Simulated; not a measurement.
Frequency calculation, with input and output: C2H7BO

- system: C2H7BO
- method: HF/3-21G, RHF

The geometry was optimised with HF/3-21G.

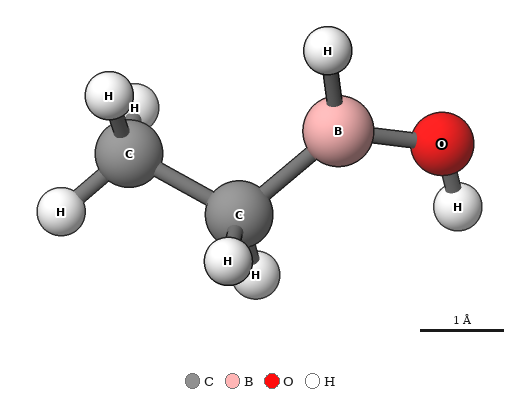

Figure 1. The input geometry (ball-and-stick view, seen at a tilt). Bond lengths as drawn: B–C 1.58 Å, B–H 1.19 Å, B–O 1.38 Å, C–C 1.55 Å, C–H 1.08 to 1.09 Å and H–O 0.96 Å.

The input:
```yaml
basis:
  gaussian: {orbitals: 3-21G.json}
crystal:
  periodic: [false, false, false]
  atoms:
    - {symbol: C, position_ang: [-0.561656, 1.325055, 0.181584]}
    - {symbol: C, position_ang: [-0.133027, -0.121398, 0.556425]}
    - {symbol: B, position_ang: [0.846741, -0.746908, -0.518542]}
    - {symbol: O, position_ang: [0.747861, -2.026401, -1.016648]}
    - {symbol: H, position_ang: [-1.118448, 1.336450, -0.749397]}
    - {symbol: H, position_ang: [-1.190010, 1.755989, 0.952200]}
    - {symbol: H, position_ang: [0.308856, 1.959065, 0.058824]}
    - {symbol: H, position_ang: [-1.019779, -0.732555, 0.719649]}
    - {symbol: H, position_ang: [0.394316, -0.084768, 1.511841]}
    - {symbol: H, position_ang: [1.756893, -0.119168, -0.956135]}
    - {symbol: H, position_ang: [0.033752, -2.602461, -0.719202]}
hamiltonian: {xc: hf}
phonons: {temperatures: {t_min: 298.15, t_max: 298.15, t_step: 1}}
```

Launched with:
```bash
dft run molecule.yaml --threads 1 --pin off --max-ram 3480MiB --events-out events.jsonl --progress --plain --runs-dir runs
```

The program's output:
```
Functional definition: HF
  name "HF"
  exchange = exact_x
  correlation = 0
653 factors; integrals over basis functions are off by at most 5.3e-4 eV
mean field evaluation 1: about -4852.9272 eV, gradient 3.1e1 eV
mean field evaluation 2: about -4852.9201 eV, gradient 3.1e1 eV
mean field evaluation 4: about -4855.0543 eV, gradient 2.8e0 eV
mean field evaluation 8: about -4855.0766 eV, gradient 9.3e-3 eV
mean field -4855.07655359 eV, -178.4207724552 hartree, gradient 2.6e-5 eV, S^2 0.000000; 0 other end points of the search recorded, 0 dependent functions left out
the calculation of the forces begins
reference -4855.07655359 eV, -178.4207724552 hartree; 16, 16 occupied and 34, 34 virtual orbitals, 653 factors
these checks for a lower state are left out or cut short: stability, starts, cluster_reference, orbital_swaps, neighbouring_geometries, increment
653 factors; integrals over basis functions are off by at most 5.3e-4 eV
mean field evaluation 16: about -4855.0764 eV, gradient 1.4e-6 eV
mean field -4855.07636431 eV, -178.4207654994 hartree, gradient 1.4e-6 eV, S^2 0.000000; 0 other end points of the search recorded, 0 dependent functions left out
[... from here on the field's lines of each further geometry are left out, up to the last ...]
the calculation of the forces begins
reference -4855.07653035 eV, -178.4207716015 hartree; 16, 16 occupied and 34, 34 virtual orbitals, 653 factors
these checks for a lower state are left out or cut short: stability, starts, cluster_reference, orbital_swaps, neighbouring_geometries, increment
653 factors; integrals over basis functions are off by at most 5.3e-4 eV
mean field -4855.07653502 eV, -178.4207717729 hartree, gradient 1.4e-6 eV, S^2 0.000000; 0 other end points of the search recorded, 0 dependent functions left out
the calculation of the forces begins
reference -4855.07653502 eV, -178.4207717729 hartree; 16, 16 occupied and 34, 34 virtual orbitals, 653 factors
Total energy: -4855.07655359 eV, -178.4207724552 hartree
Atom 0 at    -0.561656     1.325055     0.181584 Å, force     0.000811    -0.000728     0.000577 eV/Å
Atom 1 at    -0.133027    -0.121398     0.556425 Å, force     0.000180     0.000226     0.000161 eV/Å
Atom 2 at     0.846741    -0.746908    -0.518542 Å, force     0.000320    -0.001404    -0.001217 eV/Å
Atom 3 at     0.747861    -2.026401    -1.016648 Å, force    -0.001450     0.001816     0.001698 eV/Å
Atom 4 at    -1.118448     1.336450    -0.749397 Å, force    -0.000067    -0.000006    -0.000171 eV/Å
Atom 5 at    -1.190010     1.755989     0.952200 Å, force    -0.000098     0.000302    -0.000085 eV/Å
Atom 6 at     0.308856     1.959065     0.058824 Å, force    -0.000261     0.000115    -0.000022 eV/Å
Atom 7 at    -1.019779    -0.732555     0.719649 Å, force     0.000317    -0.000070    -0.000029 eV/Å
Atom 8 at     0.394316    -0.084768     1.511841 Å, force    -0.000527     0.000377    -0.000179 eV/Å
Atom 9 at     1.756893    -0.119168    -0.956135 Å, force    -0.000140     0.000002     0.000168 eV/Å
Atom 10 at     0.033752    -2.602461    -0.719202 Å, force     0.000915    -0.000631    -0.000900 eV/Å
Dipole moment:    -0.356255    -0.082418     0.251477 e Å
Vibrations: 48.76 221.08 291.19 423.78 645.94 771.25 898.74 949.51 1023.56 1057.47 1141.74 1196.55 1249.66 1388.82 1403.70 1507.16 1575.83 1620.14 1675.25 1680.87 2756.64 3149.32 3182.16 3195.74 3250.71 3260.72 3906.23 cm⁻¹, zero-point energy 2.694952 eV
```

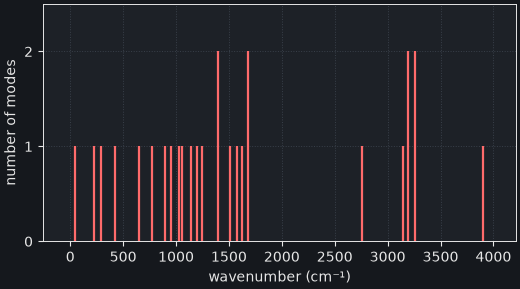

Figure 2. Harmonic vibrational wavenumbers from the force constants; neighbouring modes closer than 18 cm⁻¹ are counted in one stick. 27 modes from 49 to 3906 cm⁻¹, none imaginary.

Results in brief:

- outcome: converged
- total energy: −178.420772 hartree
- basis functions: 50
- largest force: 0.003 eV/Å
- zero-point energy: 0.099038 hartree
- dipole moment: 2.13 D
- wavenumbers, lowest and highest: 49 and 3906 cm⁻¹
- hardware: 1 thread of Arm Neoverse V1, 112 GiB of memory available, shared host
- wall time: 27 s
- peak memory: 0.088 GiB
